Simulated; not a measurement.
# Zn_Al in AlN: formation energy and charge states

Zn on an Al site (Zn_Al) in AlN (P6₃mc), in a supercell of 96 atoms. The total energies were computed with PBE. Formation energies are given with chemical potentials of the pure elements. For Al that is the Al-rich limit. Other conditions shift all charge states alike, by an amount that depends on the compounds of Zn too. Each straight piece belongs to one charge state, whose charge is the slope; dots mark the transition levels.

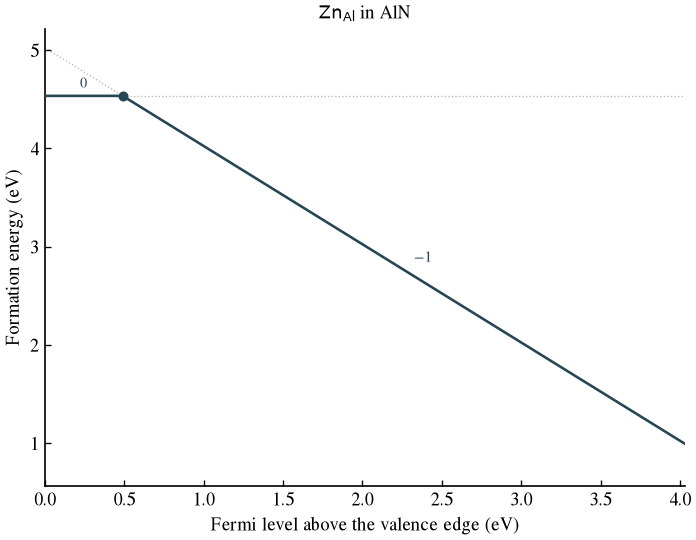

As the Fermi level rises through the gap, the lowest state goes 0 → −1. The transition level is ε(0/−1) = 0.49 eV above the valence edge.

| charge state | formation energy at the valence edge (eV) | at the conduction edge (eV) |
| --- | --- | --- |
| 0 | 4.53 | 4.53 |
| −1 | 5.02 | 0.99 |

Charge states from 0 to −1 were run. The corrections for finite cell size reach 0.19 eV. The gap of 4.03 eV is that of PBE, which is as a rule too small; with a hybrid functional levels can move by an eV or more too. The chemical potential of Zn is that of the pure element; where a compound with the host's elements holds it more firmly, the true limit is lower, which raises all these energies alike and leaves the levels alone.

Measured cost of this study's runs, whether or not they are used above, all on 4 threads of Arm Neoverse V1, shared host:

| run | level | formula | atoms | charge | k-mesh | cutoff | wall time |
| --- | --- | --- | --- | --- | --- | --- | --- |
| relaxation of atoms | PBE, spin-polarised | Al47ZnN48 | 96 | 0 | 1×1×1 | 420 eV | 2 min |
| relaxation of atoms | PBE | Al47ZnN48 | 96 | -1 | 1×1×1 | 420 eV | 39 s |
| relaxation of atoms | PBE | AlN | 48 | 0 | 1×1×2 | 420 eV | 5.4 s |
| SCF and fields at the nuclei, from a saved state | PBE, spin-polarised | Al47ZnN48 | 96 | 0 | 1×1×1 | 420 eV | 33 s |
| SCF, from a saved state | PBE | Al47ZnN48 | 96 | -1 | 1×1×1 | 420 eV | 13 s |
| SCF, from a saved state | PBE, spin-polarised | Al47ZnN48 | 96 | 0 | 1×1×1 | 420 eV | 33 s |
| SCF | PBE | AlN | 48 | 0 | 1×1×2 | 420 eV | 3.6 s |
| SCF and bands | PBE | AlN | 4 | 0 | 10×10×6 | 420 eV | 1.7 s |
| place-levels (post-processing) | PBE | Al47ZnN48 | 96 | 0 | – | – | 0.3 s |

Each time is that of one step. Some steps read the files of earlier runs, which need not all be listed here.
